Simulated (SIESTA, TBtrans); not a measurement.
# Green-function transport: 21 atomic layers of InAs(001), As-terminated, between W(100) leads (relaxed at zero bias, lead layers held), part 3 of 3

A study of how the conductance of 21 atomic layers of InAs(001), As-terminated, between W(100) leads (relaxed at zero bias, lead layers held) changes with the level of theory. The current runs along the third cell vector; the first and last atoms are layers of the leads.

SIESTA 5.4.2 and TBtrans 5.4.2; PBE, numerical atomic orbitals (DZP), PseudoDojo norm-conserving files converted to PSML; other levels are named step by step (the session's first sound run).

So far, conductance (G₀): step 5 (transmission at zero bias, case PBE, DZP, periodic) 0.00241. Also open channels of the lead: step 5 2.17.

## (7) Transmission at zero bias, case basis SZP

This step: PBE, numerical atomic orbitals (SZP), PseudoDojo norm-conserving files converted to PSML; Hamiltonian of the periodic cell between leads' self-energies (TBtrans 5.4.2).

TBT.fdf

```
TS.Voltage 0 eV
TBT.HS DEV.TSHS
%block TBT.k
  6 0 0 0.0
  0 6 0 0.0
  0 0 1 0.0
%endblock TBT.k
%block TBT.Contour.line
  from -1.02 eV to 1.02 eV
  delta 0.04 eV
  method mid-rule
%endblock TBT.Contour.line
TBT.T.Bulk true
TBT.DOS.Gf true
TBT.T.Eig 3
TBT.Elecs.Eta 0.0001 eV
%include DEV.fdf
```

Run with:

```sh
$ OMP_NUM_THREADS=1 mpirun -n 4 tbtrans TBT.fdf > szp.tbt0.out
```

Output:

```text
[set-up: chosen lines alone; mixer, timer, moment and ruler lines and repeats of a warning are left out throughout]
                           *  WELCOME TO TBtrans  *
reinit: Reading from file TBT.fdf
reinit: System Label: DEV
tbt: Number of transport k-points = 20
tbt: Electronic temperature (reference)             =  300.0000 K
tbt: No applied bias
tbt:           >> Electrodes <<
tbt: >> Left
tbt:   Chemical shift                               =    0.000000 eV
tbt:   Electronic temperature                       =  300.000000 K
[...]
tbt:   Electronic temperature                       =  300.000000 K
tbt:   Electrode self-energy imaginary Eta          =  0.1000E-03 eV
ts:              >> TBtrans contour <<
 Left principal cell is perfect!
 Right principal cell is perfect!
Region (31): [A]-device
  [ 9 -- 39 ]
  [ 1 -- 8 ]
  [ 9 -- 14 ]
  [ 40 -- 47 ]
  [ 32 -- 39 ]
Region (6): [TRI] device region
tbt: [memory] sum of electrode and sparse: 13.759 MB
tbt: Estimated file size of DEV.TBT.nc: 2.490 MB
[...]
Currents (ensure entire Fermi function window):
Left -> Right, V [V] / I [A]:  0.00000     V /  0.00000     A
Left -> Right, V [V] / P [W]:  0.00000     V /  0.00000     W
```

It took 37 s on 4 MPI ranks of Arm Neoverse V1, shared host; peak memory 0.24 GiB.

Numbers from this step:

```
transmission at the Fermi level : 0.001130
open channels of the lead       : 2.277
conductance                     : 0.002235 G₀
conductance per area            : 8.56e11 S/m²
```

One spin. The transmission by energy, zero at the Fermi level:

```csv
energy (eV),transmission
-1.000,0.00203
-0.920,0.0478
-0.840,0.00293
-0.760,0.0145
-0.680,3.6e-4
-0.520,5.6e-5
-0.400,0.00474
-0.240,3.3e-4
-0.120,0.0144
-0.080,0.00628
0.000,0.00113
0.080,4.9e-4
0.240,4.8e-4
0.400,0.0103
0.520,0.0233
0.600,0.0913
0.680,0.103
0.720,0.153
0.840,0.0603
1.000,0.152
```

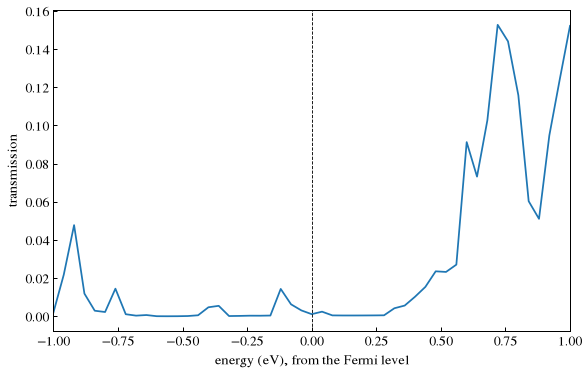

Transmission against energy.

The conductance is 0.00223 G0, 7.2 % under that of the case PBE, DZP, periodic. That is a thermal mean; T at the Fermi level itself gives 0.00113 G0, and T(E) is not smooth near it. A single transverse k-point gives 43 % of T at the Fermi level, so the value hangs on the mesh. Per area that is a resistance of 1.17 Ω µm².

## (8) Levels compared

This step: transmission of one junction over levels of basis, functional and code, with cost (SIESTA post-processed).

The levels are set side by side. They share one geometry, unless a row names other leads, so they differ by the settings that each row names.

Times from shared hosts. Ladder, by row:

```csv
level,program,"T at E_F, sum over listed spins",conductance (G0),r.m.s. of T(E) from the first row,"core-minutes, all zero-bias steps"
"PBE, DZP, periodic",TBtrans,0.001268,0.002409,0,76.78
basis SZP,TBtrans,0.00113,0.002235,0.02225,36.82
```

1e-10 stands for smaller values and for energies where a level's lead has no channel. Table of transmission by energy, zero at the Fermi level:

```csv
energy (eV),"PBE, DZP, periodic",basis SZP
-1.000,0.00172,0.00203
-0.880,0.0797,0.0119
-0.760,0.00277,0.0145
-0.720,0.102,0.00110
-0.640,4.2e-4,6.7e-4
-0.520,8.5e-5,5.6e-5
-0.400,0.0152,0.00474
-0.280,3.6e-4,2.1e-4
-0.160,4.8e-4,4.1e-4
-0.040,0.00375,0.00309
0.000,0.00127,0.00113
0.040,8.7e-4,0.00243
0.160,5.4e-4,4.3e-4
0.280,0.00487,5.3e-4
0.400,0.0219,0.0103
0.520,0.0302,0.0233
0.600,0.113,0.0913
0.640,0.0986,0.0732
0.680,0.172,0.103
0.760,0.145,0.144
0.880,0.0572,0.0511
1.000,0.161,0.152
```

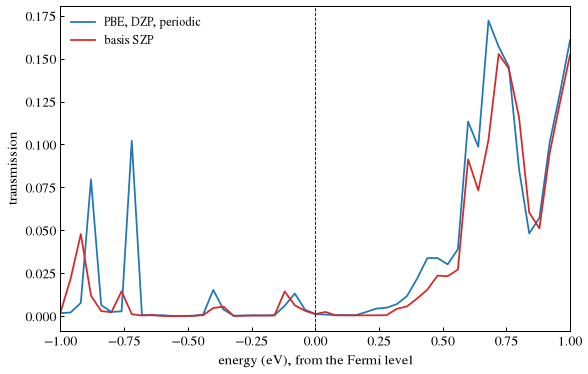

Transmission against energy.

## (9) Results

- conductance, PBE, DZP, periodic: 0.00241 G₀
- conductance, basis SZP: 0.00223 G₀
- largest force component left on a free atom in the relaxation shown, at its settings: 0.0974 eV/Å

**Reading.** The conductance is 0.00241 G0 by PBE, DZP, periodic and spans 0.00223 (basis SZP) to 0.00241 G0 (PBE, DZP, periodic) over the 2 levels of the ladder counted here; side tests aren't counted. So the choice hardly matters here. In the case PBE, DZP, periodic the junction passes 0.11 % of what the lead's channels allow, which is tunnelling. A band edge or a sharp feature lies within a few thermal energies of the Fermi level, so the conductance differs from T(E_F), and it and the thermopower move with small shifts of the levels. Among rungs that give a conductance the cost spans 37 to 77 core-minutes on shared hosts, where costs within about 30 % count as alike and the number of cycles enters too; among the ladder's rungs the cheapest within 10 % of the conductance by PBE, DZP, periodic is basis SZP, a match at the Fermi level that need not hold over the whole curve. In the case basis SZP T(E) doesn't run one way near the Fermi level; it lies from 4.9e-4 to 0.0063 within 0.08 eV. The transverse mesh and the energy step were not refined, so the conductance is not shown to be converged. The join to the bulk electrodes is poor in 1 of the transmission runs shown, as the density of states beside them shows, so differences of a few per cent between cases aren't significant. The barrier is strained to the lead's lattice, with one termination and registry; semilocal functionals give it too small a gap. Spin-orbit coupling is left out. Of the session's 8 records, 1 is not shown: repeated electrode runs and relaxations, cycles of the same form as earlier ones, some side tests of settings, or summaries that rest on unsound runs.

[Logs are printed without paths, hosts, clocks, repeated set-up lines and the standing remarks that a program may print on its own settings, such as how far it seeks lower states.]

[Hosts, paths, dates, database ids (printed as entryN), source tags and the programs' standing remarks are cut or masked in the printed files.]

[The hand estimate by Mott's formula is printed only where it lies within 25 % of the full integral.]
